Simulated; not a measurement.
**Run report: Xe (charge +0.5), atomic calculation**

System: Xe with charge +0.5 in the configuration [Kr] 4d10 5s2 5p5.5 (both spins equally filled).
Method: scalar-relativistic Kohn-Sham, r2SCAN, spin-polarised, spherical densities, finite nucleus (the in-house radial solver).

## Input file
```
Z 54
configuration [Kr] 4d10 5s2 5p2.75 5p2.75
relativity scalar-relativistic
functional r2scan,r2scan
spin polarised
nucleus finite rms 4.7859 fm
c 137.035999084
```

Energies in input and log are in hartree, lengths in bohr (the nuclear radius in fm).

## The program's output
```
1s      1   1.0000       -1265.49938335
2s      1   1.0000        -197.74399793
2p      1   3.0000        -177.33667994
3s      1   1.0000         -40.84121877
3p      1   3.0000         -34.20817282
3d      1   5.0000         -24.38635100
4s      1   1.0000          -7.60837920
4p      1   3.0000          -5.49686874
4d      1   5.0000          -2.40792727
5s      1   1.0000          -0.91799040
5p      1   2.7500          -0.47251089
1s      2   1.0000       -1265.49938335
2s      2   1.0000        -197.74399793
2p      2   3.0000        -177.33667994
3s      2   1.0000         -40.84121877
3p      2   3.0000         -34.20817282
3d      2   5.0000         -24.38635100
4s      2   1.0000          -7.60837920
4p      2   3.0000          -5.49686874
4d      2   5.0000          -2.40792727
5s      2   1.0000          -0.91799040
5p      2   2.7500          -0.47251089
Etot -7447.832340396237
Ekin 7832.094752558377
Encl -18015.97593746242
Eh 2923.079691940796
Exc -187.03084743298928
err 5.307676513686614e-06
it 10
```

## Orbitals

| orbital | occupation | energy (eV) | ⟨r⟩ (bohr) | outer maximum (bohr) |
| --- | --- | --- | --- | --- |
| 1s up | 1 | −34436.0 | 0.02666 | 0.0172 |
| 1s down | 1 | −34436.0 | 0.02666 | 0.0172 |
| 2s up | 1 | −5380.9 | 0.1146 | 0.0969 |
| 2s down | 1 | −5380.9 | 0.1146 | 0.0969 |
| 2p down | 3 | −4825.6 | 0.1003 | 0.0778 |
| 2p up | 3 | −4825.6 | 0.1003 | 0.0778 |
| 3s up | 1 | −1111.3 | 0.3057 | 0.279 |
| 3s down | 1 | −1111.3 | 0.3057 | 0.279 |
| 3p up | 3 | −930.852 | 0.3040 | 0.273 |
| 3p down | 3 | −930.852 | 0.3040 | 0.273 |
| 3d up | 5 | −663.586 | 0.2809 | 0.226 |
| 3d down | 5 | −663.586 | 0.2809 | 0.226 |
| 4s up | 1 | −207.035 | 0.7175 | 0.662 |
| 4s down | 1 | −207.035 | 0.7175 | 0.662 |
| 4p down | 3 | −149.577 | 0.7652 | 0.694 |
| 4p up | 3 | −149.577 | 0.7652 | 0.694 |
| 4d down | 5 | −65.523 | 0.8767 | 0.748 |
| 4d up | 5 | −65.523 | 0.8767 | 0.748 |
| 5s up | 1 | −24.980 | 1.859 | 1.63 |
| 5s down | 1 | −24.980 | 1.859 | 1.63 |
| 5p up | 2.75 | −12.858 | 2.239 | 1.89 |
| 5p down | 2.75 | −12.858 | 2.239 | 1.89 |

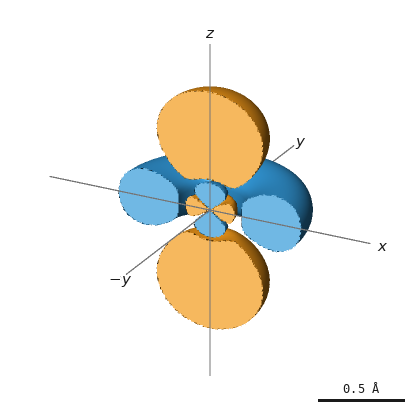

Fig. 1: The 4d(z²) orbital. The radial function comes from the spherical calculation and is multiplied by a real spherical harmonic; the overall sign is chosen so that the largest lobe of P(r) is positive; at the scalar-relativistic level it is the large component. The surface of constant |ψ| that holds about 80 % of the electron is drawn, orange where ψ is positive and blue where it is negative, with the half in front of the xz plane cut away and the cut face painted. It has two nodal cones about z and 1 radial node, at r = 0.344 bohr. The outermost maximum of P² lies at 0.748 bohr, ⟨r⟩ = 0.877 bohr, 90 % of the charge lies within 1.33 bohr, and the eigenvalue is −65.5 eV, with 10 electrons in the shell.

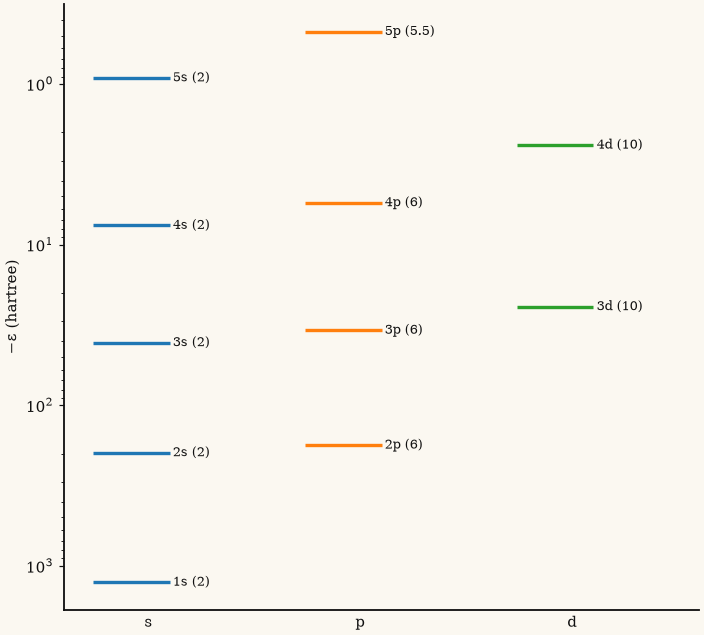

Fig. 2: All occupied levels, on a logarithmic scale of binding energy, are drawn (occupations in brackets). The highest occupied level is 5p at −0.473 hartree. The highest 3 occupied levels, from the top down, are 5p (−0.473 hartree), 5s (−0.918 hartree), 4d (−2.41 hartree).

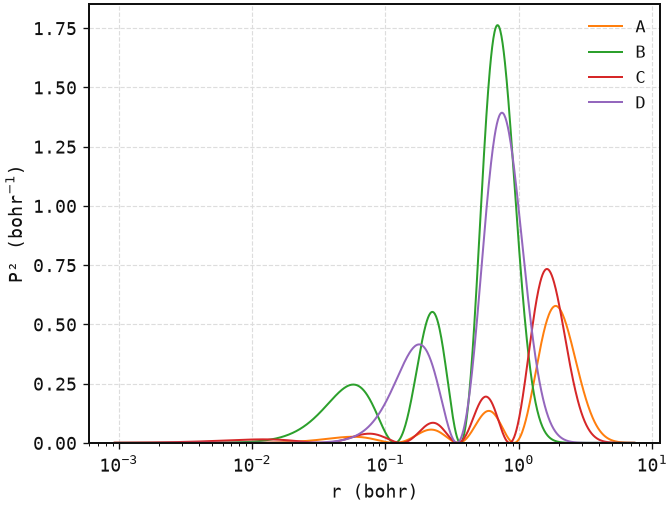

Fig. 3: The radial probability densities P² of 4d, 4p, 5p and 5s. A is 5p; B is 4p; C is 5s; D is 4d. 4p: outer maximum at 0.694 bohr, ⟨r⟩ = 0.765 bohr, 2 nodes, eigenvalue −149.6 eV; 4d: outer maximum at 0.748 bohr, ⟨r⟩ = 0.877 bohr, 1 node, eigenvalue −65.5 eV; 5s: outer maximum at 1.63 bohr, ⟨r⟩ = 1.86 bohr, 4 nodes, eigenvalue −25.0 eV; 5p: outer maximum at 1.89 bohr, ⟨r⟩ = 2.24 bohr, 3 nodes, eigenvalue −12.9 eV.

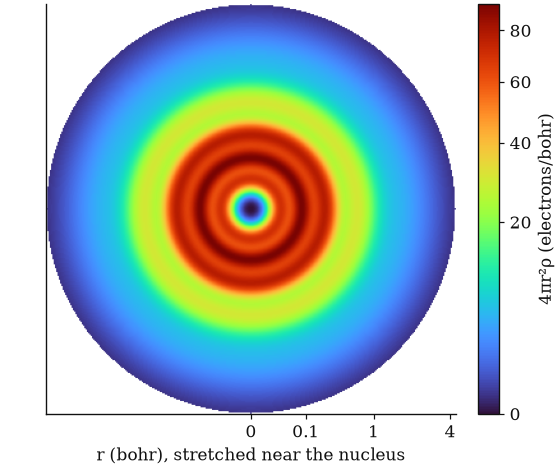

Fig. 4: The radial density 4πr²ρ as a disc about the nucleus, with the radius drawn as r to the power 0.35. There are 4 maxima, at r = 0.0187, 0.0822, 0.236 and 0.674 bohr, parted by minima at 0.0361, 0.156 and 0.493 bohr, inside which lie 2.0, 11.2 and 29.0 electrons. The configuration has 5 principal shells, so not every shell has a maximum of its own.

## Results in brief

| quantity | value |
| --- | --- |
| outcome | converged |
| total energy | −7447.8323 hartree |
| kinetic energy | 7832.0948 hartree |
| electron–nucleus energy | −18015.9759 hartree |
| Hartree energy | 2923.0797 hartree |
| exchange–correlation energy | −187.030847 hartree |
| radius at density 0.001 e/bohr³ | 4.24 bohr |
| SCF iterations | 10 |
| hardware | 1 CPU thread, shared host |

The run behind this took 0.23 s on one thread (processor not recorded).
